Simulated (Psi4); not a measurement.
Frequency calculation of S₂ (part 1 of 4)

S₂ (sulfur dimer), multiplicity 3, computed with M11-L/pcseg-1, UKS (Psi4 1.11).

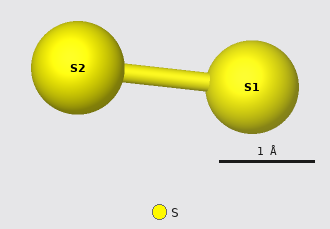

**Figure 1.** The structure as given in the input (ball-and-stick view, seen at a tilt; atoms are numbered from 1 in the order of the input). Bond lengths as drawn: S–S 1.89 Å.

**Summary**

- outcome: converged
- total energy: −796.155388 hartree
- basis functions: 36
- ⟨S²⟩: 2.003
- zero-point energy: 0.001684 hartree
- dipole moment: 0.00 D
- wavenumbers, lowest and highest: 739 cm⁻¹
- hardware: 1 thread of Intel Xeon (Granite Rapids), 192 GiB of memory available, shared host
- wall time: 13 s
- peak memory: 0.31 GiB

Also noted for this run: frequencies away from a stationary point.

**Input (job.dat)**
```
memory 1.6 GB

molecule {
  0 3
  S      0.00000000     0.00000000     0.00000000
  S      0.00000000     0.00000000     3.57007059
  units au
}

set {
  basis pcseg-1
  reference uks
  scf_type df
  rotational_symmetry_number 2
}

e_tot, wfn = frequencies("m11-l", return_wfn=True)
```

Run as:
```bash
psi4 -n 1 job.dat job.out
```

**What the program printed**
```
Psi4 1.11 release

         ----------------------------------------------------------
                                   FINDIF
         ----------------------------------------------------------

  Using finite-differences of gradients to determine vibrational frequencies and
  normal modes. Resulting frequencies are only valid at stationary points.
    Generating geometries for use with 3-point formula.
    Displacement size will be 5.00e-03.
    Number of atoms is 2.
    Number of irreps is 8.
    Number of SALCs is 3.
    Translations projected? 1. Rotations projected? 0.
    Index of SALCs per irrep:
      1 :  0
      2 :
      3 :  1
      4 :  2
      5 :
      6 :
      7 :
      8 :
    Number of SALCs per irrep:
      Irrep 1: 1
      Irrep 2: 0
      Irrep 3: 1
      Irrep 4: 1
      Irrep 5: 0
      Irrep 6: 0
      Irrep 7: 0
      Irrep 8: 0
    Number of geometries (including reference) is 5.
    Number of displacements per irrep:
      Irrep 1: 2
      Irrep 2: 0
      Irrep 3: 1
      Irrep 4: 1
      Irrep 5: 0
      Irrep 6: 0
      Irrep 7: 0
      Irrep 8: 0
 5 displacements needed ...

  //>>>>>>>>>>>>>>>>>>>>>>>>>>>>>>>>>>>//
  //    FiniteDifference Computations  //
  //<<<<<<<<<<<<<<<<<<<<<<<<<<<<<<<<<<<//

    -----------------------------------------------------------------------
                               Psi4 1.11 release

    h
    h
    h

    -----------------------------------------------------------------------

    Memory:     1.5 GiB
    Threads:    1
                ecpint, einsums, f̶o̶r̶t̶e̶, gauxc, gcp, g̶d̶m̶a̶, geometric, g̶p̶u̶_̶d̶f̶c̶c̶,
                i̶n̶t̶e̶g̶r̶a̶t̶o̶r̶x̶x̶, i̶p̶i̶, libefp, m̶d̶i̶, m̶p̶2̶d̶, m̶r̶c̶c̶, ooo,
                o̶p̶e̶n̶f̶e̶r̶m̶i̶o̶n̶p̶s̶i̶4̶, pcmsolver, p̶s̶i̶4̶f̶o̶c̶k̶c̶i̶, p̶s̶i̶x̶a̶s̶,
                p̶y̶e̶i̶n̶s̶u̶m̶s̶, r̶e̶s̶p̶, s̶i̶m̶i̶n̶t̶, s̶n̶s̶m̶p̶2̶,
                v̶2̶r̶d̶m̶_̶c̶a̶s̶s̶c̶f̶

gradient() will perform analytic gradient computation.

   => Loading Basis Set <=

    Name: PCSEG-1
    Role: ORBITAL
    Keyword: BASIS

         ---------------------------------------------------------
                                   SCF
                              UKS Reference
                        1 Threads,   1525 MiB Core
         ---------------------------------------------------------

  ==> Geometry <==

    Molecular point group: d2h
    Full point group: D_inf_h

    Geometry (in Bohr), charge = 0, multiplicity = 3:

       Center              X                  Y                   Z               Mass
    ------------   -----------------  -----------------  -----------------  -----------------
         S            0.000000000000     0.000000000000    -1.785035295000    31.972071174400
         S            0.000000000000     0.000000000000     1.785035295000    31.972071174400

  Running in d2h symmetry.

  Rotational constants: A = ************  B =      0.29546  C =      0.29546 [cm^-1]
  Rotational constants: A = ************  B =   8857.69152  C =   8857.69152 [MHz]
  Nuclear repulsion =   71.707265597793125

  Charge       = 0
  Multiplicity = 3
  Electrons    = 32
  Nalpha       = 17
  Nbeta        = 15

  ==> Algorithm <==

  SCF Algorithm Type is DF.
  DIIS enabled.
  MOM disabled.
  Fractional occupation disabled.
  Guess Type is SAD.
  Energy threshold   = 1.00e-08
  Density threshold  = 1.00e-08
  Integral threshold = 1.00e-12

  ==> Primary Basis <==

  Basis Set: PCSEG-1
    Blend: PCSEG-1
    Number of shells: 16
    Number of basis functions: 36
    Number of Cartesian functions: 38
    Spherical Harmonics?: true
    Max angular momentum: 2

  ==> DFT Potential <==

   => LibXC <=

    Version 7.1.2

   => Composite Functional: M11-L <=

    M11-L Meta-GGA XC Functional

    Deriv               =              1
    GGA                 =           TRUE
    Meta                =           TRUE

    Exchange Hybrid     =          FALSE
    MP2 Hybrid          =          FALSE

   => Exchange Functionals <=

    1.0000   XC_MGGA_X_M11_L

   => Correlation Functionals <=

    1.0000   XC_MGGA_C_M11_L

   => LibXC Density Thresholds  <==

    XC_MGGA_C_M11_L:  1.00E-15
    XC_MGGA_X_M11_L:  1.00E-13

   => Molecular Quadrature <=

    Radial Scheme          =       TREUTLER
    Pruning Scheme         =           NONE
    Nuclear Scheme         =       TREUTLER

    Blocking Scheme        =         OCTREE
    BS radius alpha        =              1
    Pruning alpha          =              1
    Radial Points          =             75
    Spherical Points       =            302
    Total Points           =          41378
    Total Blocks           =            372
    Max Points             =            256
    Max Functions          =             35
    Weights Tolerance      =       1.00E-15

   => Loading Basis Set <=

    Name: (PCSEG-1 AUX)
    Role: JKFIT
    Keyword: DF_BASIS_SCF

  ==> Integral Setup <==

  DFHelper Memory: AOs need 0.003 GiB; user supplied 1.021 GiB.
  SCF_SUBTYPE=INCORE selected. In-core MEM_DF algorithm will be used.
  Using in-core AOs.

  ==> MemDFJK: Density-Fitted J/K Matrices <==

    J tasked:                   Yes
    K tasked:                    No
    wK tasked:                   No
    Memory [MiB]:              1045
    Algorithm:                 Core
    Schwarz Cutoff:           1E-12
    Mask sparsity (%):       0.1543
    Fitting Condition:        1E-10

   => Auxiliary Basis Set <=

  Basis Set: (PCSEG-1 AUX)
    Blend: DEF2-UNIVERSAL-JKFIT
    Number of shells: 76
    Number of basis functions: 256
    Number of Cartesian functions: 310
    Spherical Harmonics?: true
    Max angular momentum: 4

  Cached 100.0% of DFT collocation blocks in 0.097 [GiB].

  Minimum eigenvalue in the overlap matrix is 3.0969929908E-02.
  Reciprocal condition number of the overlap matrix is 1.0509813801E-02.
    Using symmetric orthogonalization.

  ==> Pre-Iterations <==

  SCF Guess: Superposition of Atomic Densities via on-the-fly atomic UHF (no occupation information).

   -------------------------
    Irrep   Nso     Nmo
   -------------------------
     Ag         9       9
     B1g        1       1
     B2g        4       4
     B3g        4       4
     Au         1       1
     B1u        9       9
     B2u        4       4
     B3u        4       4
   -------------------------
    Total      36      36
   -------------------------

  ==> Iterations <==

                           Total Energy        Delta E     RMS |[F,P]|

   @DF-UKS iter SAD:  -795.99352056768203   -7.95994e+02   0.00000e+00
   @DF-UKS iter   1:  -796.12437405414903   -1.30853e-01   1.35232e-02 DIIS/ADIIS
   @DF-UKS iter   2:  -796.13184561141725   -7.47156e-03   1.20675e-02 DIIS/ADIIS
   @DF-UKS iter   3:  -796.15518973360884   -2.33441e-02   1.15168e-03 DIIS/ADIIS
   @DF-UKS iter   4:  -796.15538499741524   -1.95264e-04   1.13755e-04 DIIS/ADIIS
   @DF-UKS iter   5:  -796.15538783755107   -2.84014e-06   1.51805e-05 DIIS
   @DF-UKS iter   6:  -796.15538789716629   -5.96152e-08   1.86795e-06 DIIS
   @DF-UKS iter   7:  -796.15538789829384   -1.12755e-09   6.38012e-08 DIIS
   @DF-UKS iter   8:  -796.15538789829498   -1.13687e-12   4.12552e-09 DIIS
  Energy and wave function converged.

  ==> Post-Iterations <==

   Electrons on quadrature grid:
      Nalpha   =   17.0000012364 ; deviation = 1.236e-06
      Nbeta    =   15.0000007963 ; deviation = 7.963e-07
      Ntotal   =   32.0000020327 ; deviation = 2.033e-06

   @Spin Contamination Metric:   3.357572133E-03
   @S^2 Expected:                2.000000000E+00
   @S^2 Observed:                2.003357572E+00
   @S   Expected:                1.000000000E+00
   @S   Observed:                1.000000000E+00

    Orbital Energies [Eh]
    ---------------------

    Alpha Occupied:

       1B1u  -89.338278     1Ag   -89.338278     2B1u   -8.375416
       2Ag    -8.375217     1B2u   -5.924638     1B3u   -5.924638
       1B3g   -5.924575     1B2g   -5.924575     3Ag    -5.923829
       3B1u   -5.923043     4Ag    -0.843327     4B1u   -0.626427
       5Ag    -0.397289     2B2u   -0.357223     2B3u   -0.357223
       2B2g   -0.225658     2B3g   -0.225658

    Alpha Virtual:

       5B1u   -0.051761     6Ag     0.162137     3B3u    0.218432
       3B2u    0.218432     6B1u    0.225698     7Ag     0.249637
       3B3g    0.263136     3B2g    0.263136     4B2u    0.395975
       4B3u    0.395975     7B1u    0.474784     8Ag     0.502689
       1B1g    0.502735     1Au     0.592317     8B1u    0.592322
       9Ag     0.654057     4B3g    0.813195     4B2g    0.813195
       9B1u    1.156967

    Beta Occupied:

       1B1u  -89.335430     1Ag   -89.335430     2B1u   -8.370655
       2Ag    -8.370468     3Ag    -5.922554     3B1u   -5.921766
       1B2u   -5.912201     1B3u   -5.912201     1B3g   -5.912143
       1B2g   -5.912143     4Ag    -0.812494     4B1u   -0.573175
       5Ag    -0.352521     2B2u   -0.320929     2B3u   -0.320929

    Beta Virtual:

       2B2g   -0.179805     2B3g   -0.179805     5B1u   -0.024796
       6Ag     0.159644     6B1u    0.242910     3B3u    0.246069
       3B2u    0.246069     7Ag     0.265405     3B3g    0.303488
       3B2g    0.303488     4B2u    0.444928     4B3u    0.444928
       7B1u    0.507520     8Ag     0.582068     1B1g    0.582102
       1Au     0.675118     8B1u    0.675119     9Ag     0.681559
       4B3g    0.855443     4B2g    0.855443     9B1u    1.190939

    Final Occupation by Irrep:
             Ag   B1g   B2g   B3g    Au   B1u   B2u   B3u
    DOCC [     5,    0,    1,    1,    0,    4,    2,    2 ]
    SOCC [     0,    0,    1,    1,    0,    0,    0,    0 ]
    NA   [     5,    0,    2,    2,    0,    4,    2,    2 ]
    NB   [     5,    0,    1,    1,    0,    4,    2,    2 ]

  @DF-UKS Final Energy:  -796.15538789829498

   => Energetics <=

    Nuclear Repulsion Energy =             71.7072655977931248
    One-Electron Energy =               -1242.8450278769380475
    Two-Electron Energy =                 426.2296047681211348
    DFT Exchange-Correlation Energy =     -51.2472303872711592
    Empirical Dispersion Energy =           0.0000000000000000
    VV10 Nonlocal Energy =                  0.0000000000000000
    Total Energy =                       -796.1553878982949755

  UHF NO Occupations:
  HONO-2 :    2B3u 1.9994518
  HONO-1 :    2B3g 1.0000000
  HONO-0 :    2B2g 1.0000000
  LUNO+0 :    3B3u 0.0005482
  LUNO+1 :    3B2u 0.0005482
  LUNO+2 :    6 Ag 0.0002432
  LUNO+3 :    5B1u 0.0001970

Computation Completed

Properties will be evaluated at   0.000000,   0.000000,   0.000000 [a0]

Properties computed using the SCF density matrix

 Multipole Moments:

 ------------------------------------------------------------------------------------
     Multipole            Electronic (a.u.)      Nuclear  (a.u.)        Total (a.u.)
 ------------------------------------------------------------------------------------

 L = 1.  Multiply by 2.5417464519 to convert [e a0] to [Debye]
 Dipole X            :          0.0000000            0.0000000            0.0000000
 Dipole Y            :          0.0000000            0.0000000            0.0000000
 Dipole Z            :          0.0000000            0.0000000            0.0000000
 Magnitude           :                                                    0.0000000

 ------------------------------------------------------------------------------------

	total time  =          2 seconds =       0.03 minutes

         ------------------------------------------------------------
                                   SCF GRAD
         ------------------------------------------------------------

  ==> Geometry <==

    Molecular point group: d2h
    Full point group: D_inf_h

    Geometry (in Bohr), charge = 0, multiplicity = 3:

       Center              X                  Y                   Z               Mass
    ------------   -----------------  -----------------  -----------------  -----------------
         S            0.000000000000     0.000000000000    -1.785035295000    31.972071174400
         S            0.000000000000     0.000000000000     1.785035295000    31.972071174400

  Nuclear repulsion =   71.707265597793125

  ==> Basis Set <==

  Basis Set: PCSEG-1
    Blend: PCSEG-1
    Number of shells: 16
    Number of basis functions: 36
    Number of Cartesian functions: 38
    Spherical Harmonics?: true
    Max angular momentum: 2

  ==> DFJKGrad: Density-Fitted SCF Gradients <==

    Gradient:                    1
    J tasked:                  Yes
    K tasked:                   No
    wK tasked:                  No
    Integrals threads:           1
    Memory [MiB]:             1144
    Schwarz Cutoff:          1E-12
    Fitting Condition:       1E-10

   => Auxiliary Basis Set <=

  Basis Set: (PCSEG-1 AUX)
    Blend: DEF2-UNIVERSAL-JKFIT
    Number of shells: 76
    Number of basis functions: 256
    Number of Cartesian functions: 310
    Spherical Harmonics?: true
    Max angular momentum: 4

   => Molecular Quadrature <=

    Radial Scheme          =       TREUTLER
    Pruning Scheme         =           NONE
    Nuclear Scheme         =       TREUTLER

    Blocking Scheme        =         OCTREE
    BS radius alpha        =              1
    Pruning alpha          =              1
    Radial Points          =             75
    Spherical Points       =            302
    Total Points           =          41378
    Total Blocks           =            372
    Max Points             =            256
    Max Functions          =             35
    Weights Tolerance      =       1.00E-15

  -Total Gradient:
     Atom            X                  Y                   Z
    ------   -----------------  -----------------  -----------------
       1       -0.000000000000     0.000000000000     0.004330583631
       2       -0.000000000000     0.000000000000    -0.004330583631

	total time  =          0 seconds =       0.00 minutes

    Psi4 run time: 0:00:02.22

    -----------------------------------------------------------------------
                               Psi4 1.11 release

    h
    h
    h

    -----------------------------------------------------------------------

    Memory:     1.5 GiB
    Threads:    1
                ecpint, einsums, f̶o̶r̶t̶e̶, gauxc, gcp, g̶d̶m̶a̶, geometric, g̶p̶u̶_̶d̶f̶c̶c̶,
                i̶n̶t̶e̶g̶r̶a̶t̶o̶r̶x̶x̶, i̶p̶i̶, libefp, m̶d̶i̶, m̶p̶2̶d̶, m̶r̶c̶c̶, ooo,
                o̶p̶e̶n̶f̶e̶r̶m̶i̶o̶n̶p̶s̶i̶4̶, pcmsolver, p̶s̶i̶4̶f̶o̶c̶k̶c̶i̶, p̶s̶i̶x̶a̶s̶,
                p̶y̶e̶i̶n̶s̶u̶m̶s̶, r̶e̶s̶p̶, s̶i̶m̶i̶n̶t̶, s̶n̶s̶m̶p̶2̶,
                v̶2̶r̶d̶m̶_̶c̶a̶s̶s̶c̶f̶

gradient() will perform analytic gradient computation.

  ==> Geometry <==

    Molecular point group: d2h
    Full point group: D_inf_h

    Geometry (in Bohr), charge = 0, multiplicity = 3:

       Center              X                  Y                   Z               Mass
    ------------   -----------------  -----------------  -----------------  -----------------
         S            0.000000000000     0.000000000000    -1.785660567921    31.972071174400
         S            0.000000000000     0.000000000000     1.785660567921    31.972071174400

  Running in d2h symmetry.

  Rotational constants: A = ************  B =      0.29525  C =      0.29525 [cm^-1]
  Rotational constants: A = ************  B =   8851.48933  C =   8851.48933 [MHz]
  Nuclear repulsion =   71.682156340059649
```
